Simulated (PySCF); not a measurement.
Geometry relaxation of BH₅S

- system: BH₅S
- method: RKS PBE0-D4/def2-TZVP, density fitting (PySCF 2.14.0)

The geometry is a transition state displaced along its imaginary mode. The reaction was set up to form B1–S6 and H2–H5 and to break B1–H2 and H5–S6 (atoms counted from 1 in the order of the input); sticks are drawn by distance alone.

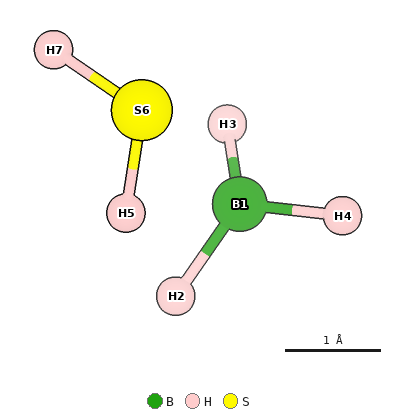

**Figure 1.** The structure as given in the input (ball-and-stick view, seen at a tilt; atoms are numbered from 1 in the order of the input). Bond lengths as drawn: B–H 1.18 to 1.22 Å and H–S 1.24 to 1.35 Å.

**Input file**
```python
import json, numpy as np
from pyscf import gto, scf, dft, mp, cc
EV, BOHR = 27.211386245988, 0.529177210903
mol = gto.M(atom="""
B -0.533113 -0.552192 -0.247263
H 0.193852 -0.816204 -1.143085
H -0.437449 -1.229166 0.759227
H -1.613548 -0.071381 -0.532748
H 0.652600 0.551818 -0.505566
S 0.417279 1.343170 0.424766
H 1.320279 0.773955 1.244669
""", basis="def2-tzvp", charge=0, spin=0, max_memory=7225, verbose=0)
def mean_field(mol, dm=None):
    mf = dft.RKS(mol, xc="pbe0").density_fit()
    mf.conv_tol = 1e-9; mf.grids.level = 4
    mf.kernel(dm0=dm)
    if not mf.converged: mf = mf.newton().run(mf.mo_coeff, mf.mo_occ)
    assert mf.converged
    return mf
def d4(mol):
    from pyscf.dispersion.dftd4 import DFTD4Dispersion
    real = gto.M(atom=[(mol.atom_pure_symbol(i), mol.atom_coord(i)) for i in range(7)], unit='B', charge=mol.charge, spin=None, basis='def2-svp', verbose=0)
    r = DFTD4Dispersion(real, xc="pbe0", atm=True).get_dispersion(grad=True); return r["energy"], r["gradient"]
def energy_and_gradient(mol, dm=None):
    mf = mean_field(mol, dm); e, g = d4(mol)
    return mf, (mf.e_tot + e) * EV, (mf.nuc_grad_method().kernel()[:7] + g) * EV / BOHR
out = {}
# rational-function steps on a BFGS-updated Hessian; the first Hessian (eV/A^2) comes from GFN2-xTB
H = np.load("h0.npy"); x = mol.atom_coords(unit="A").ravel(); dm = old = None; trust = 0.2; steps = []
for it in range(90):
    mol.set_geom_(x.reshape(-1, 3), unit="A"); mf, e, g = energy_and_gradient(mol, dm); g = g.ravel(); dm = mf.make_rdm1()
    print(f"relax step {it + 1}: E = {e:.6f} eV, largest force component {abs(g).max():.4f} eV/A", flush=True); steps.append([e, x.reshape(-1, 3).tolist(), (-g).reshape(-1, 3).tolist()])
    if abs(g).max() < 0.008: out['converged'] = True; break
    if old is not None:
        s, z = x - old[0], g - old[1]
        if s @ z > 1e-8: H = H + np.outer(z, z) / (s @ z) - np.outer(H @ s, H @ s) / (s @ H @ s)
        trust = max(0.03, trust / 2) if e > old[2] + 1e-4 else min(0.35, trust * 1.3)
    w, V = np.linalg.eigh(H); w = np.maximum(abs(w), 0.08); f = V.T @ g; M = np.diag(np.append(w, 0.0)); M[-1, :-1] = M[:-1, -1] = f
    dx = V @ (-f / (w - np.linalg.eigvalsh(M)[0])); big = np.linalg.norm(dx.reshape(-1, 3), axis=1).max(); dx *= min(1, trust / big)
    old = (x, g, e); x = x + dx
out.update(energy=e, forces=steps[-1][2], positions=steps[-1][1], steps=steps)
out['s2'] = mf.spin_square()[0]; out['nelec'] = mol.nelec
print(f"Total energy {out['energy']:.6f} eV, <S^2> {out['s2']:.4f}")
json.dump(out, open("out.json", "w"), default=float)
```

Run on 4 threads of AMD EPYC, 23 GiB of memory available, shared host.

Launched with:
```bash
OMP_NUM_THREADS=4 python run.py
```

**Log**
```
relax step 1: E = -11587.342951 eV, largest force component 3.3040 eV/A
relax step 2: E = -11587.705738 eV, largest force component 0.3732 eV/A
relax step 3: E = -11587.761651 eV, largest force component 0.6022 eV/A
relax step 4: E = -11587.867691 eV, largest force component 1.6038 eV/A
relax step 5: E = -11587.889651 eV, largest force component 0.9856 eV/A
relax step 6: E = -11587.961396 eV, largest force component 1.6430 eV/A
relax step 7: E = -11587.999163 eV, largest force component 2.2481 eV/A
relax step 8: E = -11588.067909 eV, largest force component 0.9446 eV/A
relax step 9: E = -11588.045981 eV, largest force component 1.3807 eV/A
relax step 10: E = -11588.164298 eV, largest force component 0.2787 eV/A
relax step 11: E = -11588.154415 eV, largest force component 0.5398 eV/A
relax step 12: E = -11588.187613 eV, largest force component 0.1790 eV/A
relax step 13: E = -11588.182664 eV, largest force component 0.6418 eV/A
relax step 14: E = -11588.201239 eV, largest force component 0.3318 eV/A
relax step 15: E = -11588.217179 eV, largest force component 0.1954 eV/A
relax step 16: E = -11588.229590 eV, largest force component 0.4841 eV/A
relax step 17: E = -11588.238000 eV, largest force component 0.3833 eV/A
relax step 18: E = -11588.249981 eV, largest force component 0.1012 eV/A
relax step 19: E = -11588.250847 eV, largest force component 0.3208 eV/A
relax step 20: E = -11588.254798 eV, largest force component 0.0932 eV/A
relax step 21: E = -11588.255559 eV, largest force component 0.0753 eV/A
relax step 22: E = -11588.256162 eV, largest force component 0.0450 eV/A
relax step 23: E = -11588.256262 eV, largest force component 0.0394 eV/A
relax step 24: E = -11588.256316 eV, largest force component 0.0056 eV/A
```

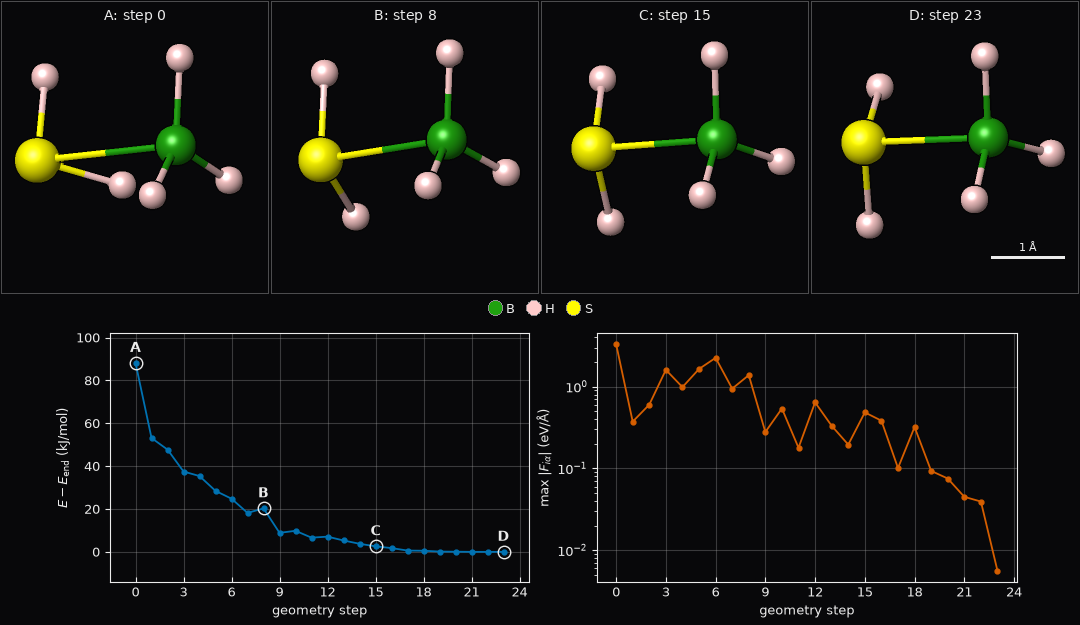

**Figure 2.** Frames of the relaxation (ball-and-stick view, seen at a tilt) above the curves, on which the letters mark them (the first geometry is step 0 here and step 1 in the log).

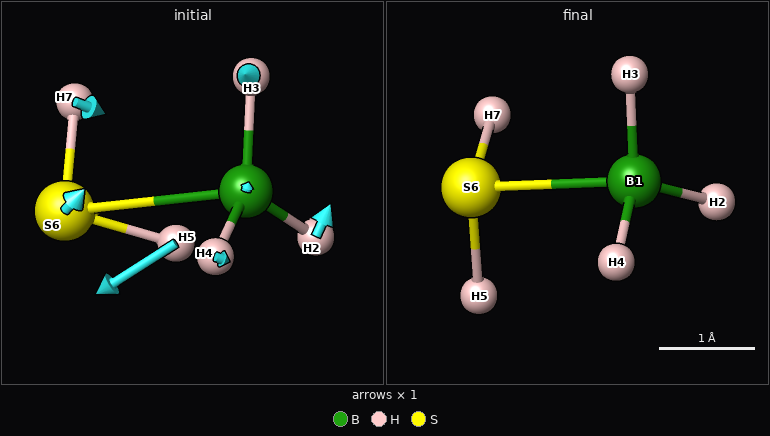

**Figure 3.** Before (left) and after (right) the relaxation, at one scale (ball-and-stick view, seen at a tilt). The teal arrows give the displacements, at true length. The atom that moves furthest after the best rigid fit is H5 (1.07 Å). By element the largest moves are H 1.07 Å, S 0.38 Å, B 0.12 Å. Among the contacts that change: B1–S6 2.224 → 1.976 Å, H5–S6 1.244 → 1.346 Å, B1–H2 1.184 → 1.202 Å, B1–H3 1.217 → 1.207 Å. Among the angles that change: B1–S6–H5 46.6° → 103.8°, H2–B1–S6 99.0° → 106.9°, B1–S6–H7 96.3° → 103.6°. After 23 geometry steps the energy has fallen by 88.1 kJ/mol. Largest force component: 3.3 eV/Å at the start, 0.0056 eV/Å at the end. (Atoms are counted from 1 in the order of the input.)

```
Total energy -11588.256316 eV, <S^2> 0.0000
```

**Trajectory as extended XYZ (Å, eV, eV/Å), 24 frames, from step=1 to step=24**
```
7
Properties=species:S:1:pos:R:3:forces:R:3 step=1 energy=-11587.34295
B    -0.5331   -0.5522   -0.2473   -1.2150  -0.2952   0.9740
H     0.1939   -0.8162   -1.1431    0.2358  -0.3031  -0.4989
H    -0.4374   -1.2292    0.7592   -0.0346   0.2375  -0.4193
H    -1.6135   -0.0714   -0.5327    0.4049  -0.2294   0.0137
H     0.6526    0.5518   -0.5056    1.4783  -2.0774  -3.2641
S     0.4173    1.3432    0.4248   -0.8419   2.6307   3.3040
H     1.3203    0.7740    1.2447   -0.0277   0.0370  -0.1093
7
Properties=species:S:1:pos:R:3:forces:R:3 step=2 energy=-11587.70574
B    -0.5945   -0.5938   -0.2280    0.2914   0.1772  -0.1080
H     0.1599   -0.8379   -1.1472   -0.1052  -0.1287   0.0141
H    -0.4616   -1.2437    0.7510   -0.0891  -0.2091   0.2201
H    -1.6276   -0.0968   -0.5314   -0.2604   0.0149  -0.0282
H     0.7949    0.6129   -0.5892    0.1653   0.3732   0.0155
S     0.3909    1.3561    0.4840    0.0322  -0.2426  -0.1366
H     1.3379    0.8032    1.2609   -0.0343   0.0151   0.0231
7
Properties=species:S:1:pos:R:3:forces:R:3 step=3 energy=-11587.76165
B    -0.6111   -0.5726   -0.1970    0.0086   0.0279  -0.0171
H     0.1170   -0.9167   -1.1077   -0.0910  -0.0059   0.1128
H    -0.5306   -1.2084    0.8133   -0.1043  -0.0053  -0.0011
H    -1.6431   -0.0608   -0.5330    0.0050  -0.0715   0.0690
H     0.8924    0.6371   -0.6630    0.0979   0.5834   0.4659
S     0.4321    1.3334    0.4337    0.0269  -0.4762  -0.6022
H     1.3428    0.7879    1.2541    0.0568  -0.0524  -0.0273
7
Properties=species:S:1:pos:R:3:forces:R:3 step=4 energy=-11587.86769
B    -0.6651   -0.5431   -0.1079   -0.1052  -0.3439  -0.0926
H    -0.0233   -1.0483   -1.0324   -0.2098   0.3197   0.4946
H    -0.6452   -1.1685    0.9418   -0.0162   0.3815  -0.3241
H    -1.7160   -0.0330   -0.4487    0.2893  -0.0821   0.1746
H     1.1650    0.7403   -0.8340   -0.5964   1.0211   1.5367
S     0.4844    1.2670    0.3059    0.7095  -1.3075  -1.6038
H     1.3996    0.7858    1.1758   -0.0712   0.0112  -0.1854
7
Properties=species:S:1:pos:R:3:forces:R:3 step=5 energy=-11587.88965
B    -0.7372   -0.5082   -0.0031   -0.1348  -0.7555  -0.5099
H    -0.2067   -1.1784   -0.9460   -0.3647   0.8313   0.9856
H    -0.7278   -1.0706    1.1011    0.2431   0.6407  -0.5766
H    -1.7913    0.0477   -0.3027    0.6277  -0.0570   0.1593
H     1.2712    0.7541   -1.0067   -0.0011   0.3462   0.8770
S     0.6713    1.2400    0.1308   -0.6190  -0.8782  -0.7063
H     1.5197    0.7154    1.0272    0.2489  -0.1275  -0.2292
7
Properties=species:S:1:pos:R:3:forces:R:3 step=6 energy=-11587.96140
B    -0.7122   -0.5588   -0.0354   -1.1243   1.0265   1.3916
H    -0.1834   -0.9706   -0.9434    0.8105  -0.9217  -1.5725
H    -0.5773   -1.1512    1.0020    0.1335   0.1228   0.0580
H    -1.8263   -0.0847   -0.2180    0.5373   0.0477   0.0803
H     1.2119    0.9266   -0.9735    0.4700  -0.0522  -0.0429
S     0.5947    1.1726    0.1788   -1.6430   0.2109  -0.1734
H     1.4918    0.6661    0.9903    0.8158  -0.4340   0.2590
7
Properties=species:S:1:pos:R:3:forces:R:3 step=7 energy=-11587.99916
B    -0.7036   -0.5098    0.0151   -0.2414  -0.2729  -0.1695
H    -0.2647   -1.0192   -0.9741   -0.0409  -0.3558  -0.0572
H    -0.5189   -1.0978    1.0414   -0.1106  -0.1506   0.1327
H    -1.8144   -0.0379   -0.1414    0.3008   0.0718   0.1632
H     1.2506    0.8969   -0.9777   -1.0527   0.4050   0.9426
S     0.4444    1.0424    0.1688    2.2481   0.3033  -0.8654
H     1.6056    0.7252    0.8687   -1.1035  -0.0009  -0.1464
7
Properties=species:S:1:pos:R:3:forces:R:3 step=8 energy=-11588.06791
B    -0.6878   -0.5045   -0.0006    0.4213  -0.3550  -0.5918
H    -0.2207   -1.0971   -0.9933   -0.2836   0.3663   0.7263
H    -0.5145   -1.0386    1.0647   -0.1013   0.0227  -0.0241
H    -1.7351    0.0287   -0.1890   -0.3524  -0.0083   0.0147
H     1.1802    0.7880   -0.9328    0.6695   0.0467  -0.9446
S     0.5107    1.1608    0.1235   -0.3713  -0.1955   0.7683
H     1.4663    0.6625    0.9283    0.0178   0.1232   0.0513
7
Properties=species:S:1:pos:R:3:forces:R:3 step=9 energy=-11588.04598
B    -0.7369   -0.5118    0.0090    0.0638   0.1977  -0.1607
H    -0.2709   -1.0909   -0.9361   -0.1095  -0.0914  -0.0071
H    -0.6019   -1.0579    1.0757    0.1653   0.1766   0.0174
H    -1.7969    0.0401   -0.1434    0.1099   0.0352  -0.0867
H     1.3472    0.9721   -1.0739   -0.5019  -0.0475   1.3807
S     0.6124    1.1195    0.1136   -0.4097  -0.0913  -1.1243
H     1.4462    0.5286    0.9559    0.6820  -0.1793  -0.0192
7
Properties=species:S:1:pos:R:3:forces:R:3 step=10 energy=-11588.16430
B    -0.7345   -0.5121   -0.0013    0.0330   0.2106   0.2787
H    -0.2607   -1.1322   -0.9069   -0.0276  -0.1688  -0.1072
H    -0.6234   -1.0079    1.1013    0.0107   0.1427  -0.1765
H    -1.7854    0.0487   -0.2071    0.1363  -0.0435  -0.0312
H     1.3200    0.8495   -0.9864   -0.0120   0.0919  -0.0819
S     0.5586    1.0996    0.0897   -0.1131  -0.2208   0.0782
H     1.5245    0.6541    0.9117   -0.0272  -0.0120   0.0400
7
Properties=species:S:1:pos:R:3:forces:R:3 step=11 energy=-11588.15442
B    -0.7121   -0.4461   -0.0371    0.1146  -0.5398  -0.4198
H    -0.2102   -1.1623   -0.8943   -0.2834   0.1966   0.2941
H    -0.7134   -0.9298    1.0597   -0.1498  -0.0175   0.1634
H    -1.7038    0.1503   -0.3520   -0.1757  -0.0780  -0.0553
H     1.3393    0.8020   -0.9232   -0.0576   0.2122   0.1864
S     0.5397    1.0285    0.1438    0.4894   0.2392  -0.1311
H     1.4602    0.5575    1.0040    0.0625  -0.0127  -0.0377
7
Properties=species:S:1:pos:R:3:forces:R:3 step=12 energy=-11588.18761
B    -0.7421   -0.4617   -0.0236    0.1790  -0.1097  -0.1626
H    -0.2777   -1.1601   -0.8986   -0.1182   0.0767   0.1480
H    -0.7200   -0.9403    1.0770   -0.0527  -0.0190   0.1218
H    -1.7442    0.1481   -0.2949    0.0301   0.0151  -0.0376
H     1.3301    0.8492   -0.9605    0.0163   0.1065   0.0741
S     0.5969    1.0320    0.1535   -0.1073   0.0429  -0.1268
H     1.5563    0.5327    0.9484    0.0527  -0.1124  -0.0167
7
Properties=species:S:1:pos:R:3:forces:R:3 step=13 energy=-11588.18266
B    -0.7261   -0.5025    0.0033   -0.0331  -0.0119   0.3656
H    -0.2260   -1.2527   -0.7955   -0.0403  -0.0691   0.1192
H    -0.7649   -0.8773    1.1833    0.0896   0.2660  -0.6418
H    -1.7191    0.0769   -0.3696    0.0418  -0.0956   0.0082
H     1.3576    0.8856   -1.0031   -0.1757   0.0182   0.0938
S     0.5585    1.0566    0.0736    0.1502  -0.1338   0.1200
H     1.5184    0.6133    0.9096   -0.0325   0.0262  -0.0649
7
Properties=species:S:1:pos:R:3:forces:R:3 step=14 energy=-11588.20124
B    -0.7253   -0.4918    0.0045   -0.0447   0.0528   0.2488
H    -0.2505   -1.2312   -0.8095    0.0508  -0.1491   0.0091
H    -0.7488   -0.8845    1.1621    0.0477   0.1572  -0.3318
H    -1.7231    0.0889   -0.3424    0.0059  -0.0067  -0.0092
H     1.3186    0.9198   -1.0069   -0.1271   0.0298   0.0805
S     0.5698    1.0432    0.1098    0.0800  -0.0770   0.0548
H     1.5574    0.5556    0.8845   -0.0125  -0.0070  -0.0520
7
Properties=species:S:1:pos:R:3:forces:R:3 step=15 energy=-11588.21718
B    -0.7324   -0.4719   -0.0040   -0.0277  -0.0096   0.1069
H    -0.2556   -1.2437   -0.7961   -0.0159  -0.0054   0.0617
H    -0.7928   -0.8605    1.1458   -0.0029   0.0964  -0.1629
H    -1.7097    0.1398   -0.3726    0.1079  -0.0548   0.0007
H     1.2862    0.9450   -1.0011   -0.1170   0.0555   0.1954
S     0.5944    1.0161    0.1604    0.1398  -0.0755  -0.0739
H     1.6078    0.4751    0.8701   -0.0843  -0.0065  -0.1280
7
Properties=species:S:1:pos:R:3:forces:R:3 step=16 energy=-11588.22959
B    -0.7213   -0.4647    0.0135   -0.0307  -0.0984  -0.0241
H    -0.2506   -1.2792   -0.7410    0.0232   0.0514   0.0741
H    -0.8110   -0.8110    1.1669   -0.0469   0.0133   0.0095
H    -1.6882    0.1325   -0.3966    0.0667   0.0203   0.0082
H     1.2055    1.0256   -1.0256   -0.1758   0.0418   0.4320
S     0.5972    0.9993    0.1953    0.4841  -0.1792  -0.2402
H     1.6652    0.3974    0.7908   -0.3208   0.1509  -0.2595
7
Properties=species:S:1:pos:R:3:forces:R:3 step=17 energy=-11588.23800
B    -0.7104   -0.4546    0.0128   -0.1435  -0.3833  -0.2908
H    -0.1811   -1.3402   -0.6479   -0.2024   0.3559   0.2154
H    -0.8970   -0.7407    1.1741   -0.0725   0.0603  -0.0486
H    -1.6420    0.1369   -0.5176    0.2944  -0.1812   0.1586
H     1.1770    1.0392   -0.9975    0.0678   0.0502  -0.0720
S     0.5930    0.9835    0.2101    0.0523   0.1122   0.0846
H     1.6564    0.3761    0.7699    0.0039  -0.0140  -0.0471
7
Properties=species:S:1:pos:R:3:forces:R:3 step=18 energy=-11588.24998
B    -0.7056   -0.4787    0.0218   -0.1012   0.0372  -0.0332
H    -0.1849   -1.3272   -0.6490    0.0280  -0.0250  -0.0310
H    -0.8676   -0.7580    1.1824   -0.0462  -0.0041   0.0748
H    -1.6421    0.1041   -0.4730    0.0326  -0.0492  -0.0045
H     1.1523    1.0754   -1.0138    0.0013   0.0344  -0.0039
S     0.5830    0.9968    0.2033    0.0618  -0.0075   0.0240
H     1.6601    0.3880    0.7332    0.0236   0.0142  -0.0260
7
Properties=species:S:1:pos:R:3:forces:R:3 step=19 energy=-11588.25085
B    -0.7080   -0.4863    0.0306   -0.0899   0.0382   0.2414
H    -0.1712   -1.3581   -0.5961    0.0028  -0.0247  -0.0293
H    -0.9176   -0.7224    1.2063    0.0249   0.0172  -0.1859
H    -1.6224    0.0946   -0.5070    0.0511  -0.0396  -0.0101
H     1.1141    1.1261   -1.0278   -0.1217  -0.0296   0.3170
S     0.5928    0.9843    0.2203    0.3208  -0.0711  -0.2351
H     1.7061    0.3624    0.6793   -0.1881   0.1095  -0.0980
7
Properties=species:S:1:pos:R:3:forces:R:3 step=20 energy=-11588.25480
B    -0.7083   -0.4873    0.0405    0.0537  -0.0932   0.0445
H    -0.1738   -1.3652   -0.5893   -0.0159   0.0521   0.0361
H    -0.9077   -0.7209    1.2117    0.0178   0.0256  -0.0562
H    -1.6255    0.0755   -0.4999   -0.0337   0.0358  -0.0397
H     1.1195    1.1169   -1.0308   -0.0272  -0.0045  -0.0203
S     0.5909    0.9931    0.2009    0.0248  -0.0208   0.0411
H     1.6980    0.3886    0.6727   -0.0195   0.0050  -0.0055
7
Properties=species:S:1:pos:R:3:forces:R:3 step=21 energy=-11588.25556
B    -0.7067   -0.4873    0.0354   -0.0738   0.0753  -0.0267
H    -0.1567   -1.3585   -0.5816    0.0059  -0.0289  -0.0248
H    -0.9271   -0.7209    1.1996   -0.0176   0.0072  -0.0011
H    -1.6126    0.0853   -0.5302    0.0721  -0.0585   0.0453
H     1.1084    1.1208   -1.0156    0.0123   0.0043  -0.0353
S     0.5921    0.9896    0.2191   -0.0277   0.0007   0.0440
H     1.6946    0.3720    0.6797    0.0287  -0.0001  -0.0013
7
Properties=species:S:1:pos:R:3:forces:R:3 step=22 energy=-11588.25616
B    -0.7054   -0.4884    0.0411   -0.0033   0.0008  -0.0092
H    -0.1557   -1.3670   -0.5692   -0.0047   0.0039  -0.0033
H    -0.9312   -0.7126    1.2056   -0.0130  -0.0034   0.0098
H    -1.6074    0.0773   -0.5290    0.0101  -0.0070   0.0039
H     1.0915    1.1336   -1.0215   -0.0069  -0.0019   0.0130
S     0.5924    0.9883    0.2208    0.0450  -0.0181   0.0010
H     1.7065    0.3700    0.6591   -0.0272   0.0258  -0.0151
7
Properties=species:S:1:pos:R:3:forces:R:3 step=23 energy=-11588.25626
B    -0.7061   -0.4895    0.0413    0.0076  -0.0123   0.0394
H    -0.1540   -1.3697   -0.5647   -0.0080   0.0012   0.0012
H    -0.9415   -0.7100    1.2065    0.0054   0.0015  -0.0319
H    -1.6032    0.0763   -0.5347    0.0020   0.0059  -0.0066
H     1.0892    1.1347   -1.0205   -0.0047  -0.0021   0.0059
S     0.5942    0.9864    0.2228   -0.0087   0.0119  -0.0107
H     1.7108    0.3733    0.6565    0.0063  -0.0061   0.0027
7
Properties=species:S:1:pos:R:3:forces:R:3 step=24 energy=-11588.25632
B    -0.7059   -0.4899    0.0433    0.0034   0.0007  -0.0032
H    -0.1549   -1.3703   -0.5627   -0.0016  -0.0013  -0.0021
H    -0.9436   -0.7114    1.2061    0.0016   0.0013   0.0031
H    -1.6013    0.0773   -0.5349    0.0035   0.0016  -0.0011
H     1.0857    1.1361   -1.0208   -0.0056  -0.0024  -0.0007
S     0.5946    0.9865    0.2236    0.0040  -0.0017   0.0030
H     1.7136    0.3735    0.6528   -0.0054   0.0018   0.0011
```

**Results in brief**

```json
{"quantity": "outcome", "value": "converged"}
{"quantity": "total energy", "value": "−11588.2563 eV"}
{"quantity": "largest force (length of the vector) at the end", "value": "0.006 eV/Å"}
{"quantity": "wall time", "value": "56 s (CPU time 3.3 min)"}
{"quantity": "peak memory", "value": "0.96 GiB"}
```
